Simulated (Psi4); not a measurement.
# One shape, several levels: C2H3Cl+ (SMILES [CH2][CH+]Cl)

We compute a comparison of 3 runs (UHF/STO-3G, UHF/3-21G, UCCSD(T)/pcseg-1) of C2H3Cl+. 

The calculation is run with Psi4 1.11.

## (1) The system as given

C2H3Cl+ has 6 atoms, charge +1, and is taken as a doublet. SMILES: `[CH2][CH+]Cl`. The coordinates come from a GFN2-xTB relaxation.

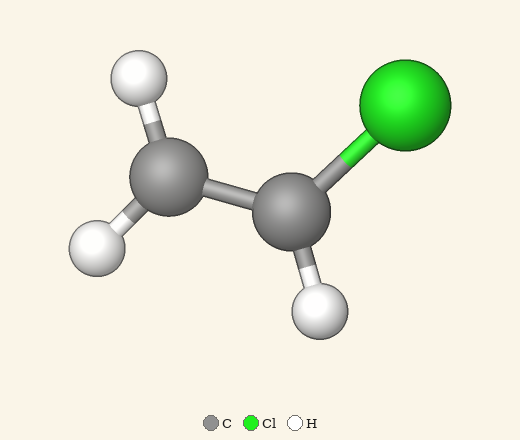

The structure, seen from a chosen angle (carbon grey, chlorine green, hydrogen white).

## (2) Energy and forces at UHF/STO-3G (run 1)

Input file run.py:

```python
import psi4

psi4.set_memory(1600000000)
psi4.set_num_threads(1)
psi4.set_output_file('run.log', False)

m = psi4.geometry("""
1 2
C     -0.84642723     0.01167851    -1.11824543
C      0.49425787     0.04229207     1.09042867
Cl     3.60021173    -0.47866763     1.17425692
H     -2.86839639     0.34221050    -1.10983615
H      0.04267002    -0.33036192    -2.93291164
H     -0.42235379     0.41282957     2.89630764
units bohr
symmetry c1
no_reorient
no_com
""")

psi4.set_options({
    'reference': 'uhf',
    'puream': True,
    'e_convergence': 1e-09,
    'd_convergence': 1e-08,
    'scf_type': 'pk',
    'maxiter': 200,
})

energy_value, wavefunction = psi4.gradient('hf/STO-3G', molecule=m, return_wfn=True)
psi4.oeprop(wavefunction, 'QUADRUPOLE', 'DIPOLE', 'MAYER_INDICES')
print('gradient / Eh bohr^-1')
print(energy_value.np.round(6))
print(f'energy = {wavefunction.energy():.10f} Eh')
for k, v in sorted(psi4.core.scalar_variables().items()):
    print(f'{k:45s} {v:18.10f}')
```

On the command line:

```
python run.py
```

run.log:

```text
[-0.00756922 -0.00424399 -0.04720214]
 [-0.0355118   0.00586709 -0.00119266]
 [ 0.01343832 -0.00233081 -0.00138214]
 [-0.00718956  0.00260791  0.01091584]
 [ 0.00598129 -0.00223746 -0.01148458]]

    h
    h
    h

    -----------------------------------------------------------------------

    Memory:     1.5 GiB
    Threads:    1
                ecpint, einsums, f̶o̶r̶t̶e̶, gauxc, gcp, g̶d̶m̶a̶, geometric, g̶p̶u̶_̶d̶f̶c̶c̶,
                i̶n̶t̶e̶g̶r̶a̶t̶o̶r̶x̶x̶, i̶p̶i̶, libefp, m̶d̶i̶, m̶p̶2̶d̶, m̶r̶c̶c̶, ooo,
                o̶p̶e̶n̶f̶e̶r̶m̶i̶o̶n̶p̶s̶i̶4̶, pcmsolver, p̶s̶i̶4̶f̶o̶c̶k̶c̶i̶, p̶s̶i̶x̶a̶s̶,
                p̶y̶e̶i̶n̶s̶u̶m̶s̶, r̶e̶s̶p̶, s̶i̶m̶i̶n̶t̶, s̶n̶s̶m̶p̶2̶,
                v̶2̶r̶d̶m̶_̶c̶a̶s̶s̶c̶f̶

gradient() will perform analytic gradient computation.

   => Loading Basis Set <=

    Name: STO-3G
    Role: ORBITAL
    Keyword: BASIS

[... 101 lines left out ...]
   @UHF iter SAD:  -529.34609284111798   -5.29346e+02   0.00000e+00
[... 3 lines left out ...]
   @UHF iter   4:  -530.78347108755236   -5.01874e-04   3.93638e-04 ADIIS/DIIS
[... 3 lines left out ...]
   @UHF iter   8:  -530.78374071439316   -1.90725e-06   9.34923e-06 DIIS
[... 3 lines left out ...]
   @UHF iter  12:  -530.78374093745413   -2.70938e-09   1.09658e-07 DIIS
[... 6 lines left out ...]
   @Spin Contamination Metric:   5.320758856E-03
[... 3 lines left out ...]
   @S   Observed:                5.000000000E-01
[... 44 lines left out ...]
    One-Electron Energy =                -900.1132085362809221
[... 26 lines left out ...]
 Dipole Y            :          7.4143566           -7.3888481            0.0255085
[... 72 lines left out ...]
 Dipole Z            :        -18.4998196           18.6490269            0.1492073
[... 46 lines left out ...]
                 6

    1     0.00200425537077
    2     0.45386022740370
    3     0.00897061570617
    4     0.00137435635759
    5     0.00402701039376
    6     0.00000000000000

  Beta Contribution:
  Irrep: 1 Size: 6 x 6

                 1                   2                   3                   4                   5

    1     0.00000000000000     0.50841603238160     0.03553291763770     0.47980005256038     0.48071495340677
    2     0.50841603238160     0.00000000000000     0.78837719129379     0.00096774486114     0.00119035608391
    3     0.03553291763770     0.78837719129379     0.00000000000000     0.00564199232322     0.00223316889076
    4     0.47980005256038     0.00096774486114     0.00564199232322     0.00000000000000     0.00049843863557
    5     0.48071495340677     0.00119035608391     0.00223316889076     0.00049843863557     0.00000000000000
    6     0.00109063684977     0.46615644688579     0.00813316817212     0.00137917409885     0.00387750897611

                 6

    1     0.00109063684977
    2     0.46615644688579
    3     0.00813316817212
    4     0.00137917409885
    5     0.00387750897611
    6     0.00000000000000

  Atomic Valences:

 #  #
 Irrep: 1
      1:    3.420100353232961
      2:    3.710567943121607
      3:    1.439296778596959
      4:    0.956955518399675
      5:    0.957735825656068
      6:    0.950873400214628
```

Standard output:

```text
gradient / Eh bohr^-1
[[ 0.030851  0.000337  0.050346]
 [-0.007569 -0.004244 -0.047202]
 [-0.035512  0.005867 -0.001193]
 [ 0.013438 -0.002331 -0.001382]
 [-0.00719   0.002608  0.010916]
 [ 0.005981 -0.002237 -0.011485]]
energy = -530.7837409375 Eh
CURRENT ENERGY                                   -530.7837409375
CURRENT REFERENCE ENERGY                         -530.7837409375
DD SOLVATION ENERGY                                 0.0000000000
HF KINETIC ENERGY                                 521.0339082010
HF POTENTIAL ENERGY                             -1051.8176491385
HF TOTAL ENERGY                                  -530.7837409375
HF VIRIAL RATIO                                     2.0187124726
NUCLEAR REPULSION ENERGY                           89.8772674132
ONE-ELECTRON ENERGY                              -900.1132085363
PCM POLARIZATION ENERGY                             0.0000000000
PE ENERGY                                           0.0000000000
SCF ITERATION ENERGY                             -530.7837409375
SCF ITERATIONS                                     14.0000000000
SCF TOTAL ENERGY                                 -530.7837409375
TWO-ELECTRON ENERGY                               279.4522001856
```

Run time: 4.5 s. Hardware: 1 thread of Intel Xeon Platinum 8375C at 2.90GHz (Ice Lake), shared host; peak memory 0.17 GiB.

## (3) The energy at UHF/3-21G (run 2)

Input file input.json:

```json
{
 "schema_name": "qcschema_input",
 "schema_version": 1,
 "molecule": {
  "schema_name": "qcschema_molecule",
  "schema_version": 2,
  "symbols": ["C", "C", "Cl", "H", "H", "H"],
  "geometry": [-0.84642723, 0.01167851, -1.11824543, 0.49425787, 0.04229207, 1.09042867, 3.60021173, -0.47866763, 1.17425692, -2.86839639, 0.3422105, -1.10983615, 0.04267002, -0.33036192, -2.93291164, -0.42235379, 0.41282957, 2.89630764],
  "molecular_charge": 1,
  "molecular_multiplicity": 2,
  "fix_symmetry": "c1",
  "fix_com": true,
  "fix_orientation": true
 },
 "driver": "energy",
 "model": {
  "method": "scf",
  "basis": "3-21G"
 },
 "keywords": {
  "reference": "uhf",
  "puream": true,
  "e_convergence": 1e-09,
  "d_convergence": 1e-08,
  "scf_type": "pk",
  "maxiter": 200,
  "scf_properties": ["LOWDIN_CHARGES", "DIPOLE", "MAYER_INDICES"]
 }
}
```

On the command line:

```
psi4 --qcschema input.json -n 1 --memory 1600MB
```

stdout, shortened:

```text
[...]
   @UHF iter   4:  -533.96953291610930   -1.13437e-03   3.08446e-04 ADIIS/DIIS
[...]
   @UHF iter  16:  -533.97051591045943   -4.54747e-13   1.02992e-08 DIIS
[...]
   @S^2 Expected:                7.500000000E-01
[...]
```

The result, in JSON:

```text
{
 "driver": "energy",
 "model": {
  "method": "scf",
  "basis": "3-21G"
 },
 "success": true,
 "return_result": -533.9705159104595,
 "properties": {
  "calcinfo_nbasis": 37,
  "calcinfo_nmo": 37,
  "calcinfo_nalpha": 16,
  "calcinfo_nbeta": 15,
  "calcinfo_natom": 6,
  "nuclear_repulsion_energy": 89.87726741317216,
  "return_energy": -533.9705159104595,
  "scf_one_electron_energy": -904.9706821657696,
  "scf_two_electron_energy": 281.12289884213794,
  "scf_dipole_moment": [0.0640482048375901, 0.002594329201135892, 0.1117827890833567],
  "scf_total_energy": -533.9705159104595,
  "scf_iterations": 17
 }
}
```

Wall time 4.5 s (1 thread of Intel Xeon Platinum 8375C at 2.90GHz (Ice Lake), shared host); peak memory 0.18 GiB.

## (4) The energy at UCCSD(T)/pcseg-1 (run 3)

Input file c2h3cl.in:

```
memory 1.6 GB

molecule molecule1 {
  1 2
  C     -0.84642723     0.01167851    -1.11824543
  C      0.49425787     0.04229207     1.09042867
  Cl     3.60021173    -0.47866763     1.17425692
  H     -2.86839639     0.34221050    -1.10983615
  H      0.04267002    -0.33036192    -2.93291164
  H     -0.42235379     0.41282957     2.89630764
  units bohr
  symmetry c1
}

set reference uhf
set puream true
set e_convergence 1e-09
set d_convergence 1e-08
set scf_type pk
set num_frozen_docc 7
set maxiter 200

E = energy('ccsd(t)/pcseg-1')
```

On the command line:

```
psi4 c2h3cl.in c2h3cl.out -n 1
```

c2h3cl.out:

```text
Psi4 1.11 release

   => Loading Basis Set <=

    Name: PCSEG-1
    Role: ORBITAL
    Keyword: BASIS

         ---------------------------------------------------------
                                   SCF
                              UHF Reference
                        1 Threads,   1525 MiB Core
         ---------------------------------------------------------

  ==> Geometry <==

    Molecular point group: c1
    Full point group: C1

    Geometry (in Bohr), charge = 1, multiplicity = 2:

[... 88 lines left out ...]
   @UHF iter SAD:  -536.43344190323171   -5.36433e+02   0.00000e+00
[... 5 lines left out ...]
   @UHF iter   6:  -536.56993313988403   -5.47367e-04   1.24227e-04 ADIIS/DIIS
[... 5 lines left out ...]
   @UHF iter  12:  -536.57046482498572   -1.06936e-07   7.12201e-07 DIIS
[... 8 lines left out ...]
   @Spin Contamination Metric:   1.002798105E-02
[... 49 lines left out ...]
  @UHF Final Energy:  -536.57046483121678
[... 31 lines left out ...]
 Dipole Y            :         -0.4589933            0.6961832            0.2371899
[... 135 lines left out ...]
	One-electron energy          =   -105.76712192720539
[... 24 lines left out ...]
    R_Convergence   =     1.0e-07
[... 97 lines left out ...]
    MP2 correlation energy                    =   -0.364544670808220
[... 6 lines left out ...]
      * CCSD total energy                     = -536.973166555069838
[... 1 line left out ...]
            **************************
            *                        *
            *        CCTRIPLES       *
            *                        *
            **************************

    Wave function   =    CCSD_T
    Reference wfn   =      UHF

    Nuclear Rep. energy (wfn)                =   89.877267413172163
    SCF energy          (wfn)                = -536.570464831216782
    Reference energy    (file100)            = -536.570464831215190
    CCSD energy         (file100)            =   -0.402701723854685
    Total CCSD energy   (file100)            = -536.973166555069838

    Number of ijk index combinations:
    Spin Case AAA:                                  84
    Spin Case BBB:                                  56
    Spin Case AAB:                                 288
    Spin Case ABB:                                 252
    AAA (T) energy                             =   -0.000374373046980
    BBB (T) energy                             =   -0.000304770245078
    AAB (T) energy                             =   -0.006687716989231
    ABB (T) energy                             =   -0.005702871430616
    (T) energy                                   =   -0.013069731711905
      * CCSD(T) total energy                     = -536.986236286781832

    Psi4 run time: 0:00:26.43
```

Run time: 29 s. Hardware: 1 thread of Intel Xeon Platinum 8375C at 2.90GHz (Ice Lake), shared host; peak memory 0.29 GiB.

## (5) Overview of the runs

```tsv
run	level	task	frozen core orbitals	energy (Eh)	HOMO energy (eV)	LUMO energy (eV)	⟨S²⟩	wall time
1	UHF/STO-3G	gradient	0	-530.783741	-18.21	-6.85	0.755	4.5 s
2	UHF/3-21G	energy	0	-533.970516	-18.50	-8.05	0.758	4.5 s
3	UCCSD(T)/pcseg-1	energy	7	-536.986236	-18.36	-7.74	0.760	29 s
```

## (6) What came out

| quantity | value |
| --- | --- |
| run 3: total energy | -536.98624 Eh |
| run 3: HOMO energy (Hartree–Fock orbitals) (highest over α and β) | -18.36 eV |
| run 3: LUMO energy (Hartree–Fock orbitals) (lowest over α and β) | -7.74 eV |
| run 3: correlation energy (7 core orbitals frozen) | -415.8 mEh |
| run 3: (T) correction | -13.07 mEh |
| run 3: ⟨S²⟩ | 0.760 |
| run 3: T1 diagnostic | 0.043 |

**Reading.** All runs together took 38 s, the longest 29 s.
